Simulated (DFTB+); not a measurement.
Energy and gradient calculation of TaF5

The run: energy and gradient calculation of TaF5, SMILES [F][Ta]([F])([F])([F])[F]. Method and program: GFN2-xTB, R-SCC, dispersion built in (DFTB+ 25.1).

The geometry comes from this level: GFN2-xTB.

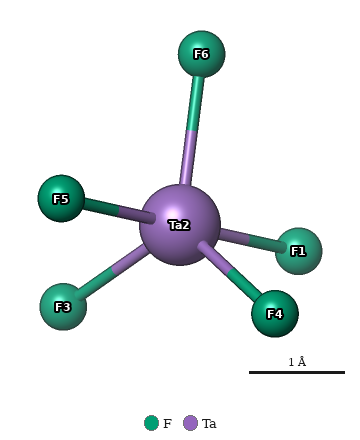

Figure 1. The structure (ball-and-stick view, seen at a tilt; atoms are numbered from 1 in the order of the input). Sticks mark near contacts. Bond lengths as drawn: F–Ta 1.80 to 1.82 Å.

### Input file (dftb_in.hsd)
```
# GFN2-XTB energy and gradient
Geometry = GenFormat {
  6 C
  F Ta
     1  1     -0.990730     -1.254040      0.818960
     2  2      0.000100      0.000110      0.000590
     3  1      1.517130     -0.834280      0.555750
     4  1     -0.751000     -0.448770     -1.594250
     5  1      0.989810      1.255030     -0.819690
     6  1     -0.765320      1.281940      1.038650
}

Hamiltonian = xTB {
  Method = "GFN2-xTB"
  MaxSCCIterations = 100
  Mixer = Anderson {}
}

Analysis = {
  PrintForces = Yes
}

Options = {
  WriteResultsTag = Yes
}

ParserOptions = {
  ParserVersion = 14
}
```

Launch command:
```bash
dftb+ > run.log
```

### What the program printed
```
|  DFTB+ development version (commit: a23bfb2)

Reading input file 'dftb_in.hsd'
Parser version: 14

--------------------------------------------------------------------------------

Processed input in HSD format written to 'dftb_pin.hsd'

Starting initialization...
--------------------------------------------------------------------------------
OpenMP threads:              1
Chosen random seed:          10050562
Current stacksize:           unlimited
Mode:                        Static calculation
Self consistent charges:     Yes
SCC-tolerance:                 0.100000E-04
Max. scc iterations:                    100
Shell resolved Hubbard:      Yes
Spin polarisation:           No
Nr. of up electrons:            20.000000
Nr. of down electrons:          20.000000
Periodic boundaries:         No
Electronic solver:           Relatively robust
Mixer:                       Anderson mixer
Mixing parameter:                  0.050000
Nr. of chrg. vectors to mix:              4
Max. SCC-cycles:                        100
tblite library version:      0.3.0
-> parametrization:          GFN2-xTB
-> repulsion:                Yes
-> dispersion:               Yes
-> halogen bonding:          No
-> electrostatics:           Yes
   -> isotropic:             Yes
   -> anisotropic:           Yes
   -> third-order:           Yes
Electronic temperature:              0.950045E-03 H      0.258520E-01 eV
Initial charges:             Set automatically (system chrg:   0.000E+00)
Included shells:             F:  s, p
                            Ta:  d, s, p
Extra options:
                             Mulliken analysis
                             Force calculation
Force type                   original

--------------------------------------------------------------------------------

***  Geometry step: 0

 iSCC Total electronic   Diff electronic      SCC error
    1   -0.25597280E+02    0.00000000E+00    0.28109060E+01
    2   -0.25612495E+02   -0.25597280E+02    0.27670227E+01
    3   -0.25776379E+02   -0.15214995E-01    0.82176062E+00
    4   -0.25968012E+02   -0.16388384E+00    0.39431805E+00
    5   -0.25976280E+02   -0.19163263E+00    0.10201636E+01
    6   -0.25936193E+02   -0.82680725E-02    0.87963181E+00
    7   -0.25978970E+02    0.40087201E-01    0.38976508E+00
    8   -0.25973908E+02   -0.42776869E-01    0.47710523E+00
    9   -0.25986173E+02    0.50611510E-02    0.63775402E-01
   10   -0.25986359E+02   -0.12264632E-01    0.51596103E-01
   11   -0.25986301E+02   -0.18600145E-03    0.26036671E-01
   12   -0.25986271E+02    0.58479637E-04    0.11131524E-01
   13   -0.25986266E+02    0.29799005E-04    0.10399989E-01
   14   -0.25986260E+02    0.46697101E-05    0.84937049E-02
   15   -0.25986263E+02    0.57646964E-05    0.10222105E-01
   16   -0.25986266E+02   -0.31081501E-05    0.95537402E-02
   17   -0.25986263E+02   -0.22062393E-05    0.94329808E-02
   18   -0.25986248E+02    0.27500734E-05    0.13080113E-02
   19   -0.25986249E+02    0.14700597E-04    0.10716647E-02
   20   -0.25986251E+02   -0.39721731E-06    0.39267390E-03
   21   -0.25986251E+02   -0.23943489E-05    0.32120053E-03
   22   -0.25986250E+02    0.22793941E-06    0.28844152E-03
   23   -0.25986249E+02    0.48832100E-06    0.19577896E-03
   24   -0.25986248E+02    0.16607910E-05    0.19310450E-03
   25   -0.25986248E+02    0.16883609E-06    0.18136339E-03
   26   -0.25986248E+02    0.54598070E-06    0.18408221E-03
   27   -0.25986248E+02    0.40453290E-07    0.18661551E-03
   28   -0.25986248E+02    0.12864536E-06    0.18710060E-03
   29   -0.25986248E+02   -0.24193707E-07    0.18539894E-03
   30   -0.25986247E+02    0.84096548E-07    0.17157220E-03
   31   -0.25986247E+02    0.43961249E-06    0.18065033E-03
   32   -0.25986247E+02    0.27889017E-06    0.19475778E-03
   33   -0.25986247E+02    0.18597910E-06    0.16158939E-03
   34   -0.25986246E+02    0.10236488E-06    0.16218157E-03
   35   -0.25986244E+02    0.13019338E-06    0.51592242E-04
   36   -0.25986244E+02    0.20572206E-05    0.35269441E-04
   37   -0.25986244E+02    0.13914272E-06    0.23678777E-04
   38   -0.25986244E+02    0.14853035E-06    0.19355136E-04
   39   -0.25986244E+02   -0.90242274E-07    0.19166875E-04
   40   -0.25986244E+02   -0.12537615E-07    0.18231897E-04
   41   -0.25986244E+02   -0.19567945E-07    0.17588492E-04
   42   -0.25986244E+02    0.75224627E-08    0.13409052E-04
   43   -0.25986244E+02    0.48853206E-07    0.13809427E-04
   44   -0.25986244E+02   -0.24501716E-08    0.13795848E-04
   45   -0.25986244E+02    0.63168670E-09    0.13691944E-04
   46   -0.25986244E+02   -0.25503166E-07    0.13112036E-04
   47   -0.25986244E+02   -0.19977591E-07    0.35409401E-05

Total Energy:                      -25.9576096660 H         -706.3425 eV
Extrapolated to 0K:                -25.9576096660 H         -706.3425 eV
Total Mermin free energy:          -25.9576096660 H         -706.3425 eV
Force related energy:              -25.9576096660 H         -706.3425 eV

--------------------------------------------------------------------------------
--------------------------------------------------------------------------------
SCC                                    +       0.06 ( 89.2%)       0.09 ( 92.6%)
--------------------------------------------------------------------------------
Missing                                +       0.01 ( 10.8%)       0.01 (  7.4%)
Total                                  =       0.06 (100.0%)       0.09 (100.0%)
--------------------------------------------------------------------------------
```

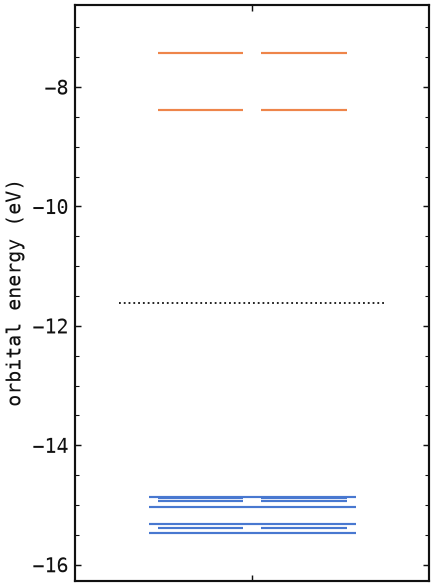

Figure 2. Orbital energies near the frontier; the dotted line parts filled from empty levels, and levels within 0.02 eV of each other stand side by side. Highest filled −14.86 eV, lowest empty −8.38 eV, 6.48 eV apart.

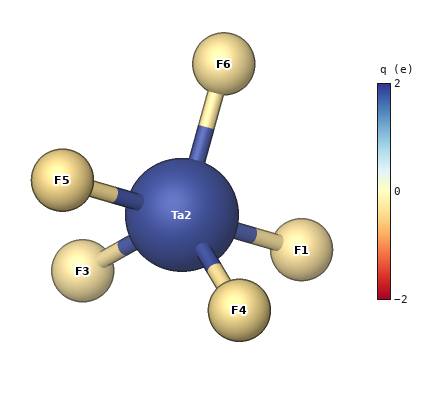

Figure 3. Mulliken charges, as the colour of each atom (ball-and-stick view, seen at a tilt; atoms are numbered from 1 in the order of the input). By element: F −0.40 to −0.36 and Ta +1.87 e.

### Results in brief

```json
{"quantity": "outcome", "value": "converged"}
{"quantity": "total energy", "value": "−25.957610 hartree"}
{"quantity": "basis functions", "value": "29"}
{"quantity": "largest force", "value": "0.017 eV/Å"}
{"quantity": "HOMO", "value": "−14.86 eV"}
{"quantity": "LUMO", "value": "−8.38 eV"}
{"quantity": "dipole moment", "value": "0.01 D"}
{"quantity": "hardware", "value": "1 thread of Intel Xeon @ 2.70GHz, 189 GiB of memory available, shared host"}
{"quantity": "peak memory", "value": "0.071 GiB"}
```

### Remarks

Settings chosen away from the usual ones: mixer.

Run time: the DFTB+ run behind this (6 atoms in its input) took 0.16 s (wall time) on one thread of Intel Xeon at 2.7 GHz. The machine was shared with other jobs, which can slow a run.
